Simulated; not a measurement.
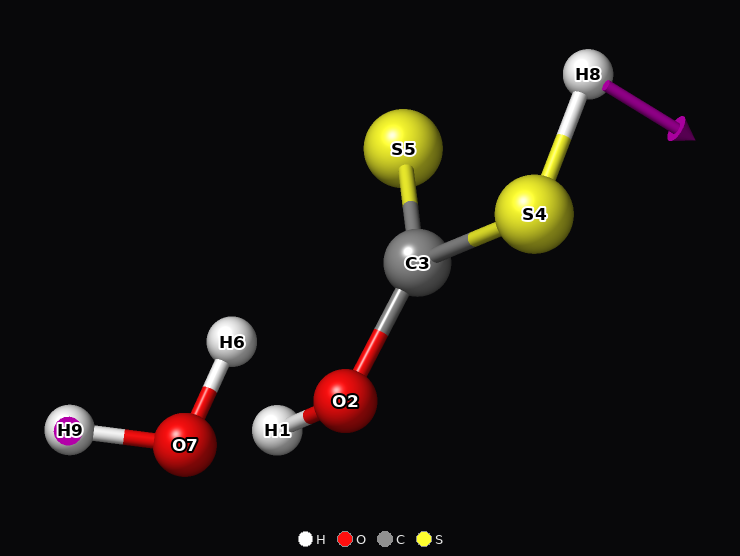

The arrows show one normal mode. Harmonic vibrations computed with RKS PBE0-D4/def2-TZVP at a stationary point of the same level.

> Estimate its harmonic wavenumber.

366 cm⁻¹; it is mode 6 of 21 counted from the lowest.

Cost: the PBE0-D4/def2-TZVP vibrational analysis behind this (9 atoms in its input) took 2.1 min of wall time on 4 threads of Arm Neoverse V1. The host was shared, and the program was a development build.
